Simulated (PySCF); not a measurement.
# Single-point calculation, with input and output: SnNH4Cl

The run: single-point calculation of SnNH4Cl, SMILES [NH2][SnH2][Cl]. Method and program: MP2/def2-SVP, RHF, core potentials def2-svp (PySCF 2.14.0).

The geometry comes from this level: PBE0-D4/def2-TZVP.

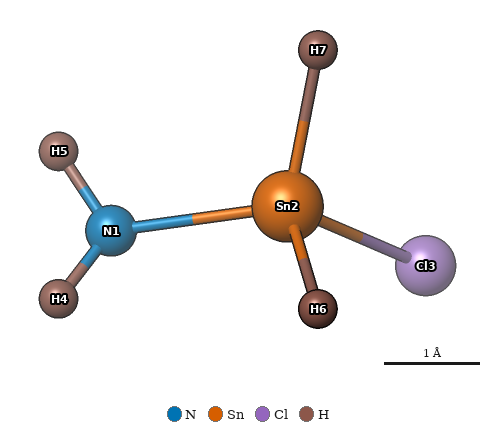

Figure 1. The input geometry (ball-and-stick view, seen at a tilt; atoms are numbered from 1 in the order of the input). Sticks mark near contacts.

## The input (calc.py)
```python
from pyscf import gto, mp
from pyscf import df

molecule = gto.Mole()
molecule.atom = [
    ('N', (-0.972800, -0.020100, -0.835200)),
    ('Sn', (0.562300, 0.041400, 0.449100)),
    ('Cl', (0.846400, -2.133500, 1.251000)),
    ('H', (-1.803500, 0.485500, -0.566500)),
    ('H', (-0.756400, 0.165200, -1.803000)),
    ('H', (0.172800, 0.976800, 1.814600)),
    ('H', (2.012400, 0.416800, -0.355700)),
]
molecule.ecp = {'Sn': 'def2-svp'}
molecule.basis = 'def2-svp'
molecule.max_memory = 1860
molecule.symmetry = True
molecule.verbose = 4
molecule.build()

hf = molecule.RHF()
hf = hf.density_fit(auxbasis=df.aug_etb(molecule, beta=2.0))
hf.kernel()

pt = mp.MP2(hf, frozen=10).run()
etot = pt.e_tot
print(f'total energy: {etot:.8f} hartree')
hf.analyze()
```

Run on 1 thread of Intel Xeon @ 2.50GHz (Skylake/Cascade Lake), 189 GiB of memory available, shared host.

Launched with:
```bash
OMP_NUM_THREADS=1 python calc.py
```

## Output
```
PySCF version 2.14.0

[INPUT] num. atoms = 7
[INPUT] num. electrons = 50
[INPUT] charge = 0
[INPUT] spin (= nelec alpha-beta = 2S) = 0
[INPUT] symmetry True subgroup None
[INPUT] Mole.unit = angstrom
[INPUT] Symbol           X                Y                Z      unit          X                Y                Z       unit  Magmom
[INPUT]  1 N     -0.972800000000  -0.020100000000  -0.835200000000 AA   -1.838325573977  -0.037983495104  -1.578299259237 Bohr   0.0
[INPUT]  2 Sn     0.562300000000   0.041400000000   0.449100000000 AA    1.062592999843   0.078234661557   0.848676002542 Bohr   0.0
[INPUT]  3 Cl     0.846400000000  -2.133500000000   1.251000000000 AA    1.599464191832  -4.031730686760   2.364047381831 Bohr   0.0
[INPUT]  4 H     -1.803500000000   0.485500000000  -0.566500000000 AA   -3.408121065653   0.917462033476  -1.070529849566 Bohr   0.0
[INPUT]  5 H     -0.756400000000   0.165200000000  -1.803000000000 AA   -1.429388840621   0.312182755778  -3.407176202591 Bohr   0.0
[INPUT]  6 H      0.172800000000   0.976800000000   1.814600000000 AA    0.326544674325   1.845884478475   3.429097025636 Bohr   0.0
[INPUT]  7 H      2.012400000000   0.416800000000  -0.355700000000 AA    3.802884853075   0.787637848719  -0.672175582508 Bohr   0.0

nuclear repulsion = 186.923705869571
point group symmetry = C1
symmetry origin: [0. 0. 0.]
symmetry axis x: [1. 0. 0.]
symmetry axis y: [0. 1. 0.]
symmetry axis z: [0. 0. 1.]
num. orbitals of irrep A = 78
number of shells = 36
number of NR pGTOs = 149
number of NR cGTOs = 78
basis = def2-svp
ecp = {'Sn': 'def2-svp'}
ETB for N: l = 0, exps = 0.37529184506 * 2^n , n = 0..13
ETB for N: l = 1, exps = 0.4059381179630522 * 2^n , n = 0..9
ETB for N: l = 2, exps = 0.43908696068 * 2^n , n = 0..7
ETB for N: l = 3, exps = 0.9371093433319294 * 2^n , n = 0..3
ETB for N: l = 4, exps = 2.0 * 2^n , n = 0..0
ETB for Sn: l = 0, exps = 0.139094452292 * 2^n , n = 0..12
ETB for Sn: l = 1, exps = 0.13689441191475626 * 2^n , n = 0..10
ETB for Sn: l = 2, exps = 0.134729169314 * 2^n , n = 0..10
ETB for Sn: l = 3, exps = 0.2350296990142735 * 2^n , n = 0..7
ETB for Sn: l = 4, exps = 0.41 * 2^n , n = 0..7
ETB for Cl: l = 0, exps = 0.3369771238 * 2^n , n = 0..15
ETB for Cl: l = 1, exps = 0.37654278735889146 * 2^n , n = 0..13
ETB for Cl: l = 2, exps = 0.42075399396 * 2^n , n = 0..10
ETB for Cl: l = 3, exps = 0.7395810923407926 * 2^n , n = 0..5
ETB for Cl: l = 4, exps = 1.3 * 2^n , n = 0..0
ETB for H: l = 0, exps = 0.24389924 * 2^n , n = 0..6
ETB for H: l = 1, exps = 0.6246909507908691 * 2^n , n = 0..3
ETB for H: l = 2, exps = 1.6 * 2^n , n = 0..0

******** <class 'pyscf.df.df_jk.DFRHF'> ********
method = DFRHF
initial guess = minao
damping factor = 0
level_shift factor = 0
DIIS = <class 'pyscf.scf.diis.CDIIS'>
diis_start_cycle = 1
diis_space = 8
diis_damp = 0
SCF conv_tol = 1e-09
SCF conv_tol_grad = None
SCF max_cycles = 50
direct_scf = False
Set gradient conv threshold to 3.16228e-05
Initial guess from minao.
******** <class 'pyscf.df.df.DF'> ********
auxbasis = {'N': [[0, [np.float64(3074.39079473152), 1]], [0, [np.float64(1537.19539736576), 1]], [0, [np.float64(768.59769868288), 1]], [0, [np.float64(384.29884934144), 1]], [0, [np.float64(192.14942467072), 1]], [0, [np.float64(96.07471233536), 1]], [0, [np.float64(48.03735616768), 1]], [0, [np.float64(24.01867808384), 1]], [0, [np.float64(12.00933904192), 1]], [0, [np.float64(6.00466952096), 1]], [0, [np.float64(3.00233476048), 1]], [0, [np.float64(1.50116738024), 1]], [0, [np.float64(0.75058369012), 1]], [0, [np.float64(0.37529184506), 1]], [1, [np.float64(207.84031639708272), 1]], [1, [np.float64(103.92015819854136), 1]], [1, [np.float64(51.96007909927068), 1]], [1, [np.float64(25.98003954963534), 1]], [1, [np.float64(12.99001977481767), 1]], [1, [np.float64(6.495009887408835), 1]], [1, [np.float64(3.2475049437044174), 1]], [1, [np.float64(1.6237524718522087), 1]], [1, [np.float64(0.8118762359261044), 1]], [1, [np.float64(0.4059381179630522), 1]], [2, [np.float64(56.20313096704), 1]], [2, [np.float64(28.10156548352), 1]], [2, [np.float64(14.05078274176), 1]], [2, [np.float64(7.02539137088), 1]], [2, [np.float64(3.51269568544), 1]], [2, [np.float64(1.75634784272), 1]], [2, [np.float64(0.87817392136), 1]], [2, [np.float64(0.43908696068), 1]], [3, [np.float64(7.496874746655435), 1]], [3, [np.float64(3.7484373733277176), 1]], [3, [np.float64(1.8742186866638588), 1]], [3, [np.float64(0.9371093433319294), 1]], [4, [np.float64(2.0), 1]]], 'Sn': [[0, [np.float64(569.730876588032), 1]], [0, [np.float64(284.865438294016), 1]], [0, [np.float64(142.432719147008), 1]], [0, [np.float64(71.216359573504), 1]], [0, [np.float64(35.608179786752), 1]], [0, [np.float64(17.804089893376), 1]], [0, [np.float64(8.902044946688), 1]], [0, [np.float64(4.451022473344), 1]], [0, [np.float64(2.225511236672), 1]], [0, [np.float64(1.112755618336), 1]], [0, [np.float64(0.556377809168), 1]], [0, [np.float64(0.278188904584), 1]], [0, [np.float64(0.139094452292), 1]], [1, [np.float64(140.17987780071041), 1]], [1, [np.float64(70.08993890035521), 1]], [1, [np.float64(35.044969450177604), 1]], [1, [np.float64(17.522484725088802), 1]], [1, [np.float64(8.761242362544401), 1]], [1, [np.float64(4.3806211812722005), 1]], [1, [np.float64(2.1903105906361002), 1]], [1, [np.float64(1.0951552953180501), 1]], [1, [np.float64(0.5475776476590251), 1]], [1, [np.float64(0.27378882382951253), 1]], [1, [np.float64(0.13689441191475626), 1]], [2, [np.float64(137.962669377536), 1]], [2, [np.float64(68.981334688768), 1]], [2, [np.float64(34.490667344384), 1]], [2, [np.float64(17.245333672192), 1]], [2, [np.float64(8.622666836096), 1]], [2, [np.float64(4.311333418048), 1]], [2, [np.float64(2.155666709024), 1]], [2, [np.float64(1.077833354512), 1]], [2, [np.float64(0.538916677256), 1]], [2, [np.float64(0.269458338628), 1]], [2, [np.float64(0.134729169314), 1]], [3, [np.float64(30.08380147382701), 1]], [3, [np.float64(15.041900736913504), 1]], [3, [np.float64(7.520950368456752), 1]], [3, [np.float64(3.760475184228376), 1]], [3, [np.float64(1.880237592114188), 1]], [3, [np.float64(0.940118796057094), 1]], [3, [np.float64(0.470059398028547), 1]], [3, [np.float64(0.2350296990142735), 1]], [4, [np.float64(52.48), 1]], [4, [np.float64(26.24), 1]], [4, [np.float64(13.12), 1]], [4, [np.float64(6.56), 1]], [4, [np.float64(3.28), 1]], [4, [np.float64(1.64), 1]], [4, [np.float64(0.82), 1]], [4, [np.float64(0.41), 1]]], 'Cl': [[0, [np.float64(11042.0663926784), 1]], [0, [np.float64(5521.0331963392), 1]], [0, [np.float64(2760.5165981696), 1]], [0, [np.float64(1380.2582990848), 1]], [0, [np.float64(690.1291495424), 1]], [0, [np.float64(345.0645747712), 1]], [0, [np.float64(172.5322873856), 1]], [0, [np.float64(86.2661436928), 1]], [0, [np.float64(43.1330718464), 1]], [0, [np.float64(21.5665359232), 1]], [0, [np.float64(10.7832679616), 1]], [0, [np.float64(5.3916339808), 1]], [0, [np.float64(2.6958169904), 1]], [0, [np.float64(1.3479084952), 1]], [0, [np.float64(0.6739542476), 1]], [0, [np.float64(0.3369771238), 1]], [1, [np.float64(3084.638514044039), 1]], [1, [np.float64(1542.3192570220194), 1]], [1, [np.float64(771.1596285110097), 1]], [1, [np.float64(385.57981425550486), 1]], [1, [np.float64(192.78990712775243), 1]], [1, [np.float64(96.39495356387621), 1]], [1, [np.float64(48.19747678193811), 1]], [1, [np.float64(24.098738390969054), 1]], [1, [np.float64(12.049369195484527), 1]], [1, [np.float64(6.024684597742263), 1]], [1, [np.float64(3.0123422988711317), 1]], [1, [np.float64(1.5061711494355658), 1]], [1, [np.float64(0.7530855747177829), 1]], [1, [np.float64(0.37654278735889146), 1]], [2, [np.float64(430.85208981504), 1]], [2, [np.float64(215.42604490752), 1]], [2, [np.float64(107.71302245376), 1]], [2, [np.float64(53.85651122688), 1]], [2, [np.float64(26.92825561344), 1]], [2, [np.float64(13.46412780672), 1]], [2, [np.float64(6.73206390336), 1]], [2, [np.float64(3.36603195168), 1]], [2, [np.float64(1.68301597584), 1]], [2, [np.float64(0.84150798792), 1]], [2, [np.float64(0.42075399396), 1]], [3, [np.float64(23.666594954905364), 1]], [3, [np.float64(11.833297477452682), 1]], [3, [np.float64(5.916648738726341), 1]], [3, [np.float64(2.9583243693631704), 1]], [3, [np.float64(1.4791621846815852), 1]], [3, [np.float64(0.7395810923407926), 1]], [4, [np.float64(1.3), 1]]], 'H': [[0, [np.float64(15.60955136), 1]], [0, [np.float64(7.80477568), 1]], [0, [np.float64(3.90238784), 1]], [0, [np.float64(1.95119392), 1]], [0, [np.float64(0.97559696), 1]], [0, [np.float64(0.48779848), 1]], [0, [np.float64(0.24389924), 1]], [1, [np.float64(4.997527606326953), 1]], [1, [np.float64(2.4987638031634765), 1]], [1, [np.float64(1.2493819015817382), 1]], [1, [np.float64(0.6246909507908691), 1]], [2, [np.float64(1.6), 1]]]}
init E= -705.889142225113
  HOMO = -0.69033148077402  LUMO = -0.492238750726678  gap/eV = 5.39038
cycle= 1 E= -728.801640166605  delta_E= -22.9  |g|= 1.68  |ddm|=  6.3
  HOMO = -0.307192659166665  LUMO = 0.155327566944041  gap/eV = 12.58582
cycle= 2 E= -729.375336333706  delta_E= -0.574  |g|= 0.722  |ddm|= 3.22
  HOMO = -0.387647017025887  LUMO = 0.117894568616914  gap/eV = 13.75649
cycle= 3 E= -729.46385142419  delta_E= -0.0885  |g|= 0.0506  |ddm|= 0.688
  HOMO = -0.406394624961516  LUMO = 0.113156438223461  gap/eV = 14.13770
cycle= 4 E= -729.465044209762  delta_E= -0.00119  |g|= 0.021  |ddm|= 0.0856
  HOMO = -0.402193721542359  LUMO = 0.113240203393804  gap/eV = 14.02567
cycle= 5 E= -729.465202821792  delta_E= -0.000159  |g|= 0.00763  |ddm|= 0.0292
  HOMO = -0.404905365246307  LUMO = 0.112950205889181  gap/eV = 14.09157
cycle= 6 E= -729.465236953813  delta_E= -3.41e-05  |g|= 0.0024  |ddm|= 0.016
  HOMO = -0.404657110761552  LUMO = 0.112932454688578  gap/eV = 14.08433
cycle= 7 E= -729.465240683183  delta_E= -3.73e-06  |g|= 0.000899  |ddm|= 0.00487
  HOMO = -0.404794659387747  LUMO = 0.112863014426241  gap/eV = 14.08618
cycle= 8 E= -729.465241635004  delta_E= -9.52e-07  |g|= 0.000164  |ddm|= 0.00366
  HOMO = -0.404811290633319  LUMO = 0.112857051652421  gap/eV = 14.08647
cycle= 9 E= -729.465241662172  delta_E= -2.72e-08  |g|= 4.2e-05  |ddm|= 0.000572
  HOMO = -0.404812370269405  LUMO = 0.112856428322828  gap/eV = 14.08649
cycle= 10 E= -729.465241663677  delta_E= -1.5e-09  |g|= 9.54e-06  |ddm|= 0.000131
  HOMO = -0.404812479682728  LUMO = 0.112856536785857  gap/eV = 14.08649
cycle= 11 E= -729.465241663748  delta_E= -7.09e-11  |g|= 1.9e-06  |ddm|= 2.74e-05
  HOMO = -0.404812431896377  LUMO = 0.112856758799101  gap/eV = 14.08650
```

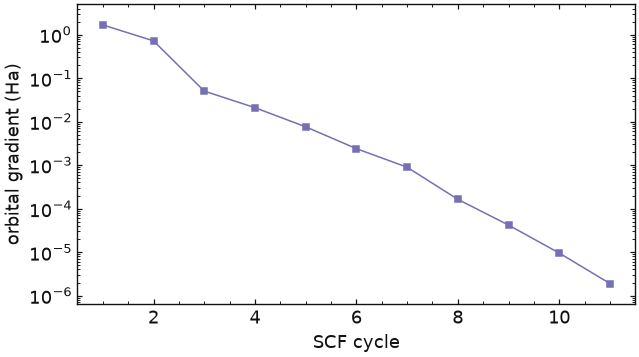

Figure 2. Convergence of the self-consistent field: orbital gradient against the SCF cycle. The residual falls at every step.

```
Extra cycle  E= -729.46524166375  delta_E= -2.27e-12  |g|= 7.63e-07  |ddm|= 3.99e-06
converged SCF energy = -729.46524166375

******** <class 'pyscf.mp.dfmp2.DFRMP2'> ********
nocc = 15, nmo = 68
frozen orbitals 10
E(DFRMP2) = -729.885650804875  E_corr = -0.420409141124373
E(SCS-DFRMP2) = -729.879896710665  E_corr = -0.414655046914103
E_corr(same-spin) = -0.103656833579012
E_corr(oppo-spin) = -0.316752307545361
total energy: -729.88565080 hartree
**** SCF Summaries ****
Total Energy =                        -729.465241663750476
Nuclear Repulsion Energy =             186.923705869570711
One-electron Energy =                -1460.841693386654697
Two-electron Energy =                  544.452745853333568
Two-electron Coulomb Energy =          597.266250668076509
DFT Exchange-Correlation Energy =      -52.813504814742942
HOMO-LUMO gap [eV] =                    14.086496178675642
**** MO energy ****
MO #1   energy= -104.756174954843  occ= 2
MO #2   energy= -15.5483037835522  occ= 2
MO #3   energy= -10.5188919902246  occ= 2
MO #4   energy= -7.99339859398149  occ= 2
MO #5   energy= -7.99097107357459  occ= 2
MO #6   energy= -7.99096462846945  occ= 2
MO #7   energy= -5.89825172603427  occ= 2
MO #8   energy= -4.09027877113175  occ= 2
MO #9   energy= -4.08721943683734  occ= 2
MO #10  energy= -4.08666265429203  occ= 2
MO #11  energy= -1.36458789436421  occ= 2
MO #12  energy= -1.36077837373443  occ= 2
MO #13  energy= -1.35643606739366  occ= 2
MO #14  energy= -1.35189625589852  occ= 2
MO #15  energy= -1.35087706206405  occ= 2
MO #16  energy= -1.1019446902177   occ= 2
MO #17  energy= -1.0415900507241   occ= 2
MO #18  energy= -0.677762329983344 occ= 2
MO #19  energy= -0.651095570486196 occ= 2
MO #20  energy= -0.522867320486873 occ= 2
MO #21  energy= -0.487259741345896 occ= 2
MO #22  energy= -0.478455498836121 occ= 2
MO #23  energy= -0.432250771990475 occ= 2
MO #24  energy= -0.424367052931409 occ= 2
MO #25  energy= -0.404812431896377 occ= 2
MO #26  energy= 0.112856758799101  occ= 0
MO #27  energy= 0.126285224164804  occ= 0
MO #28  energy= 0.150510773149134  occ= 0
MO #29  energy= 0.190213826279227  occ= 0
MO #30  energy= 0.221196291151075  occ= 0
MO #31  energy= 0.24924981836595   occ= 0
MO #32  energy= 0.307003318680406  occ= 0
MO #33  energy= 0.344725536665147  occ= 0
MO #34  energy= 0.358284971095355  occ= 0
MO #35  energy= 0.425167746095633  occ= 0
MO #36  energy= 0.471154429172265  occ= 0
MO #37  energy= 0.518753860912723  occ= 0
MO #38  energy= 0.589243569950534  occ= 0
MO #39  energy= 0.596275756113321  occ= 0
MO #40  energy= 0.730182762326201  occ= 0
MO #41  energy= 0.812832746442947  occ= 0
MO #42  energy= 0.854681555005082  occ= 0
MO #43  energy= 0.870324262344851  occ= 0
MO #44  energy= 0.927446527383392  occ= 0
MO #45  energy= 0.958260298237818  occ= 0
MO #46  energy= 1.05791652885597   occ= 0
MO #47  energy= 1.07157863906202   occ= 0
MO #48  energy= 1.07996384047326   occ= 0
MO #49  energy= 1.08935835281296   occ= 0
MO #50  energy= 1.10284966481233   occ= 0
MO #51  energy= 1.13419758863682   occ= 0
MO #52  energy= 1.14455677683093   occ= 0
MO #53  energy= 1.17007524678077   occ= 0
MO #54  energy= 1.22874728517756   occ= 0
MO #55  energy= 1.24918303778745   occ= 0
MO #56  energy= 1.28954628630801   occ= 0
MO #57  energy= 1.54303859536091   occ= 0
MO #58  energy= 1.54405762877796   occ= 0
MO #59  energy= 1.72187878864705   occ= 0
MO #60  energy= 1.74174450402153   occ= 0
MO #61  energy= 1.79650747594987   occ= 0
MO #62  energy= 1.85269593227247   occ= 0
MO #63  energy= 1.88516404056605   occ= 0
MO #64  energy= 2.01491687875709   occ= 0
MO #65  energy= 2.05513521831083   occ= 0
MO #66  energy= 2.11656098112823   occ= 0
MO #67  energy= 2.19885590269874   occ= 0
MO #68  energy= 2.45316827085451   occ= 0
MO #69  energy= 2.45671645183855   occ= 0
MO #70  energy= 2.86756970502147   occ= 0
MO #71  energy= 2.93687122981358   occ= 0
MO #72  energy= 3.07043586432863   occ= 0
MO #73  energy= 3.46540651922076   occ= 0
MO #74  energy= 3.71525625010622   occ= 0
MO #75  energy= 15.4019519866721   occ= 0
MO #76  energy= 15.4836690636771   occ= 0
MO #77  energy= 15.8994739376997   occ= 0
MO #78  energy= 52.4186045411729   occ= 0
 ** Mulliken pop on meta-lowdin orthogonal AOs  **
 ** Mulliken pop  **
pop of  0 N 1s            1.99995
pop of  0 N 2s            1.45313
pop of  0 N 3s            0.02262
pop of  0 N 2px           1.42470
pop of  0 N 2py           1.79770
pop of  0 N 2pz           1.33283
pop of  0 N 3px           0.03598
pop of  0 N 3py           0.03422
pop of  0 N 3pz           0.02568
pop of  0 N 3dxy          0.00290
pop of  0 N 3dyz          0.00126
pop of  0 N 3dz^2         0.00268
pop of  0 N 3dxz          0.00344
pop of  0 N 3dx2-y2       0.00219
pop of  1 Sn 4s           1.79135
pop of  1 Sn 5s           1.04075
pop of  1 Sn 6s           0.07852
pop of  1 Sn 7s           0.14360
pop of  1 Sn 4px          0.02904
pop of  1 Sn 4py          0.39643
pop of  1 Sn 4pz          0.39431
pop of  1 Sn 5px          1.83882
pop of  1 Sn 5py          1.60537
pop of  1 Sn 5pz          1.60682
pop of  1 Sn 6px          0.14875
pop of  1 Sn 6py          0.14467
pop of  1 Sn 6pz          0.13183
pop of  1 Sn 7px          0.14435
pop of  1 Sn 7py          0.03113
pop of  1 Sn 7pz          0.02310
pop of  1 Sn 4dxy         1.81546
pop of  1 Sn 4dyz         1.78556
pop of  1 Sn 4dz^2        1.80636
pop of  1 Sn 4dxz         1.80821
pop of  1 Sn 4dx2-y2      1.99887
pop of  1 Sn 5dxy         0.14461
pop of  1 Sn 5dyz         0.16719
pop of  1 Sn 5dz^2        0.11853
pop of  1 Sn 5dxz         0.12757
pop of  1 Sn 5dx2-y2      0.01105
pop of  2 Cl 1s           2.00000
pop of  2 Cl 2s           1.99996
pop of  2 Cl 3s           1.97248
pop of  2 Cl 4s           0.01298
pop of  2 Cl 2px          2.00000
pop of  2 Cl 2py          1.99998
pop of  2 Cl 2pz          1.99999
pop of  2 Cl 3px          1.97847
pop of  2 Cl 3py          1.80285
pop of  2 Cl 3pz          1.95535
pop of  2 Cl 4px          0.00242
pop of  2 Cl 4py          0.00852
pop of  2 Cl 4pz          0.00638
pop of  2 Cl 3dxy         0.00318
pop of  2 Cl 3dyz         0.00726
pop of  2 Cl 3dz^2        0.00330
pop of  2 Cl 3dxz         0.00044
pop of  2 Cl 3dx2-y2      0.00842
pop of  3 H 1s            0.77677
pop of  3 H 2s            0.01385
pop of  3 H 2px           0.00212
pop of  3 H 2py           0.00214
pop of  3 H 2pz           0.00043
pop of  4 H 1s            0.77633
pop of  4 H 2s            0.01444
pop of  4 H 2px           0.00099
pop of  4 H 2py           0.00162
pop of  4 H 2pz           0.00235
pop of  5 H 1s            1.52649
pop of  5 H 2s            0.01740
pop of  5 H 2px           0.00918
pop of  5 H 2py           0.01663
pop of  5 H 2pz           0.02086
pop of  6 H 1s            1.52811
pop of  6 H 2s            0.01801
pop of  6 H 2px           0.02083
pop of  6 H 2py           0.00592
pop of  6 H 2pz           0.01204
 ** Mulliken atomic charges  **
charge of    0N =     -1.13926
charge of    1Sn =      2.66776
charge of    2Cl =     -0.76199
charge of    3H =      0.20469
charge of    4H =      0.20427
charge of    5H =     -0.59056
charge of    6H =     -0.58492
Dipole moment(X, Y, Z, Debye): -0.38527,  3.73090, -1.29108
```

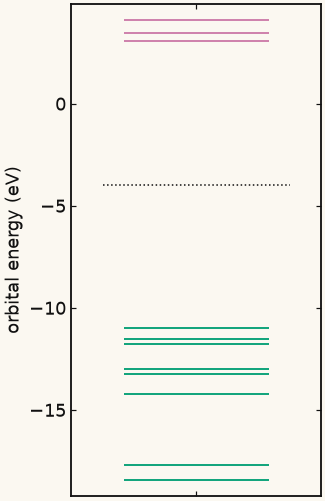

Figure 3. Orbital energies near the frontier (SCF reference); the dotted line parts filled from empty levels, and levels within 0.02 eV of each other stand side by side. Highest filled −11.02 eV, lowest empty 3.07 eV, 14.09 eV apart.

## Summary

| quantity | value |
| --- | --- |
| outcome | converged |
| total energy | −729.885651 hartree |
| SCF energy | −729.465242 hartree |
| correlation energy | −0.420409 hartree |
| basis functions | 78 |
| HOMO of the SCF reference | −11.02 eV |
| LUMO of the SCF reference | 3.07 eV |
| wall time | 2.1 s |
| peak memory | 0.15 GiB |
